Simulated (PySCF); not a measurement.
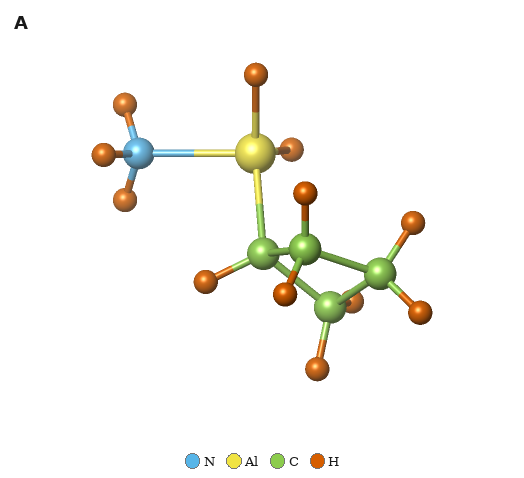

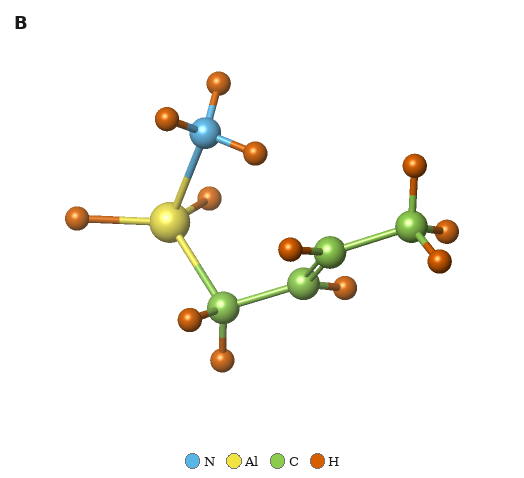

2 stationary structures of one formula. Geometries: PBE0-D3(BJ)/def2-SVP. Electronic energies: PBE0-D3(BJ)/def2-SVP (PySCF 2.14.0), without zero-point energy. No frequency run is at hand to confirm each as a minimum. Each is one conformer, not always the lowest.

### Are they conformers, stereoisomers or constitutional isomers?

They are constitutional isomers of C4H12AlN: A `[NH3+][AlH2-][CH]1CCC1`, B `C/C=C/[CH2][AlH2-][NH3+]`.

### Rank them by energy, lowest first.

B is lowest; A lies 12.3 kcal/mol above it.

Of two timed runs behind this (PBE0-D3(BJ)/def2-SVP geometry optimisation; inputs of 18 atoms), the shorter took 2.1 min of wall time and the longer 2.6 min, on one thread (processor not recorded).
